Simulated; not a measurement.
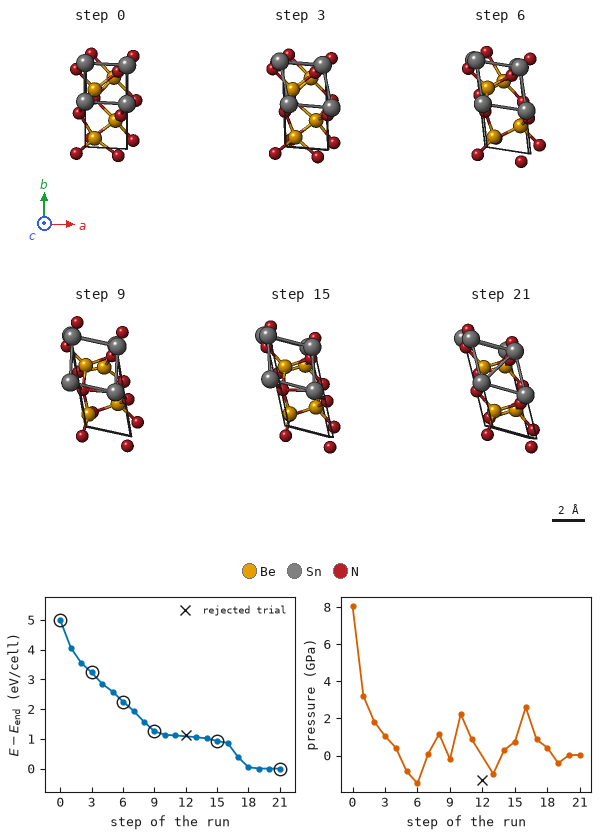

Frames of a relaxation of crystalline Be₂SnN₂ (built on the K2NiO2-139 type type), marked on the history of the run. Style: ball-and-stick. Shown: the cell of the calculation, reduced to other axes, along the c axis. Lengths and directions refer to the drawn axes.

Case: shaken.

These are results of DFT, PBEsol, plane waves, PAW, not measurements.

The input:
```yaml
crystal:
  lattice:
    - [-2.7037255712, 2.6881473893, 13.3687633283]
    - [1.3772114532, -1.4116596807, 6.7035594319]
    - [1.3334888302, 1.3932857252, -6.6983285429]
  atoms:
    - { symbol: Be, position: [0.3312684588, 0.7271482141, -0.0245142482] }
    - { symbol: Be, position: [0.1060818257, 0.2270114324, -0.1478755629] }
    - { symbol: Sn, position: [-0.0079647857, 0.0030597298, -0.0119062435] }
    - { symbol: "N", position: [0.1043141394, 0.1500185846, 0.0156397516] }
    - { symbol: "N", position: [0.3947029581, 0.8555813712, -0.0112173507] }
    - { symbol: Be, position: [0.839521011, 0.6867646127, -0.0177558353] }
    - { symbol: Be, position: [0.6833983261, 0.2328736941, 0.0161147225] }
    - { symbol: Sn, position: [0.5344517298, 0.0023256988, 0.1015822674] }
    - { symbol: "N", position: [0.5809752498, 0.2179744923, 0.0145521963] }
    - { symbol: "N", position: [0.9142124741, 0.7915244031, -0.0263385218] }
kpoints:
  mp_grid: { grid: [8, 8, 8] }
hamiltonian:
  xc: pbesol
scf:
  occupations: { method: fermi_dirac, width: 0.05 }
relax:
  f_tol: 0.01
  cell: {}
  max_steps: 120
output:
  write_density: true
  write_potential: true
  elf: true
  volumetric_format: npy
```

Command:
```bash
dft run input.yaml --threads 2 --pin off --max-ram 2211MiB --backend cpu --events-out ev --progress --plain --runs-dir out
```

**What happens along the run?**

The run was cut off at its time limit before the relaxation converged, so the last structure is only a point on the way. After 20 accepted moves (21 points after the start) the energy has fallen by 4.983 eV per cell of the calculation. Largest force component: 4.4 eV/Å at the start, 0.0037 eV/Å at the end. The pressure goes from 8.08 to 0.03 GPa. The line search rejected the trial step at point 12 of the run. Be2 moves most relative to the cell: 0.58 Å along [−1 3 1]. By element the largest moves are Be 0.58 Å, N 0.53 Å, Sn 0.29 Å. The drawn cell changes as follows: a 2.711 → 2.911 Å (+7.4 %), b 5.475 → 5.827 Å (+6.4 %), c 6.970 → 6.611 Å (−5.1 %), α 101.7° → 102.2°, β 100.8° → 91.6°, γ 90.8° → 117.5°; the volume changes by −3.1 %. Near-neighbour distances that change, for instance: Be2–N10 1.897 → 3.315 Å, Be1–N9 1.988 → 3.314 Å, N4–Be6 2.090 → 3.314 Å, Sn3–Sn8 4.054 → 3.021 Å. New bonds form, among them: Be2–N5 (2.22 → 1.75 Å). Bonds break, among them: Be1–N9 (1.99 → 3.31 Å), Be2–N10 (1.90 → 3.31 Å). Bond angles that change, for instance: N4–Be6–N9 168.4° → 119.9°, Be1–N9–Be6 166.7° → 119.9°, Be1–N4–Be6 155.1° → 119.9°. The space group (tolerance 0.01 Å) goes from P1 (No. 1) to C2/m (No. 12). From step 0 to 3: N5 moves most (0.43 Å), volume −0.6 %, energy −1.750 eV per cell of the calculation. From step 3 to 6: N9 moves most (0.43 Å), volume +2.4 %, energy −0.982 eV per cell of the calculation. From step 6 to 9: Be6 moves most (0.60 Å), volume +2.2 %, energy −0.994 eV per cell of the calculation. From step 9 to 15: Be6 moves most (0.36 Å), volume −4.7 %, energy −0.330 eV per cell of the calculation. From step 15 to 21: Sn8 moves most (0.57 Å), volume −2.3 %, energy −0.926 eV per cell of the calculation.

The PBEsol relaxation behind this (10 atoms in its input) was stopped at its time limit after 25 min of wall time on 2 threads of Arm Neoverse V2, with a peak memory of 1.1 GiB. The host was shared with other jobs. The program was a development build.
